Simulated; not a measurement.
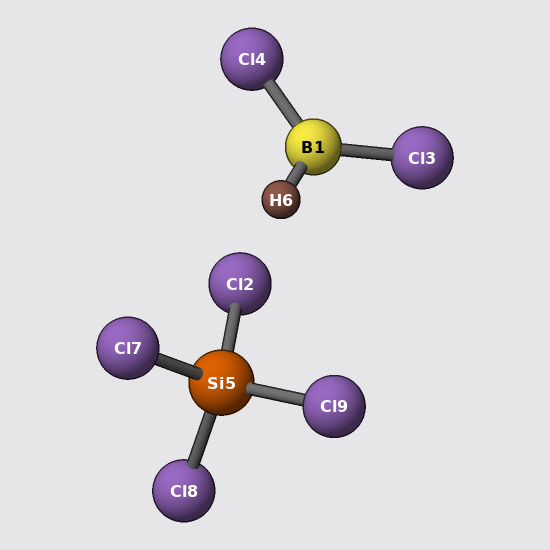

The questions are on Mulliken charges. The computed structure is the end point of a PBE0-D4/def2-TZVP optimisation. Method: RKS PBE0-D4/def2-TZVP.

**Which atom carries the highest charge (most positive or least negative)?**

Si5 (0.63 e).

**And the lowest?**

Cl2, Cl7 (−0.16 e).

Give the Mulliken charges atom by atom.

```csv
atom,value (e)
B1,0.14
Cl2,−0.16
Cl3,−0.09
Cl4,−0.09
Si5,0.63
H6,0.03
Cl7,−0.16
Cl8,−0.15
Cl9,−0.15
```

Mulliken values depend strongly on the basis set and can even reverse the polarity of a bond.

Time and hardware: the PBE0-D4/def2-TZVP run behind this (9 atoms in its input) took 42 s of wall time on one NVIDIA H100 GPU, with 4 threads of AMD EPYC 7R13. The host and GPU were shared, and the program was a development build.
